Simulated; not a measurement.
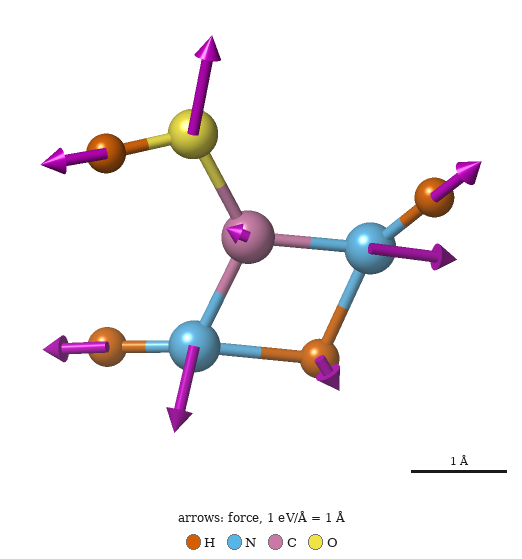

Starting geometry of CH$_{4}$N$_{2}$O with the computed forces as purple arrows. Style: ball-and-stick. Shown at a tilt.

All numbers below come from an electronic-structure code, RKS BLYP-D4/def2-SVP.

Input file:
```yaml
crystal:
  periodic: [false, false, false]
  atoms:
    - {symbol: H, position_ang: [-0.299431, -1.122828, 0.882880]}
    - {symbol: N, position_ang: [-0.318259, -1.195083, -0.446138]}
    - {symbol: C, position_ang: [0.003613, 0.045376, -0.167234]}
    - {symbol: O, position_ang: [0.249271, 0.984472, -1.077980]}
    - {symbol: N, position_ang: [0.045543, 0.150720, 1.155070]}
    - {symbol: H, position_ang: [-0.030916, -1.625628, -1.314494]}
    - {symbol: H, position_ang: [0.612098, 1.760630, -0.639878]}
    - {symbol: H, position_ang: [-0.261920, 1.002241, 1.607775]}
basis:
  gaussian: {orbitals: def2-SVP}
hamiltonian: {xc: {name: BLYP}, dispersion: d4}
relax: {f_tol: 0.01, max_steps: 60, escape_saddle: false}
```

Run as
```bash
dft run in.yaml --threads 2 --pin off --events-out ev --progress --plain --max-ram 4352MiB
```

### What follows when this structure is relaxed?

It isn't relaxed: the largest force vector, on O4, is 1.09 eV/Å. The final displacements have little in common with the starting forces (cosine between the two patterns 0.05). The largest move after the best rigid fit is that of H1, 0.92 Å. By element the largest moves are H 0.92 Å, N 0.35 Å, C 0.26 Å, O 0.13 Å. Some distances before and after: H1–N5 1.347 → 2.511 Å, H1–N2 1.331 → 1.020 Å, N2–C3 1.312 → 1.384 Å, C3–O4 1.331 → 1.384 Å. Among the angles between lasting bonds that change: H1–N2–C3 74.5° → 114.4°, H1–N2–H6 151.2° → 115.9°, N2–C3–O4 124.5° → 109.4°. Among other motions, groups turn about C3–N5 by about 30°. The energy falls by 43.4 kcal/mol in 17 geometry steps. Largest force component: 1.1 eV/Å at the start, 0.0062 eV/Å at the end. The run took 22 s on 2 threads of Arm Neoverse V1, with other jobs on the host.
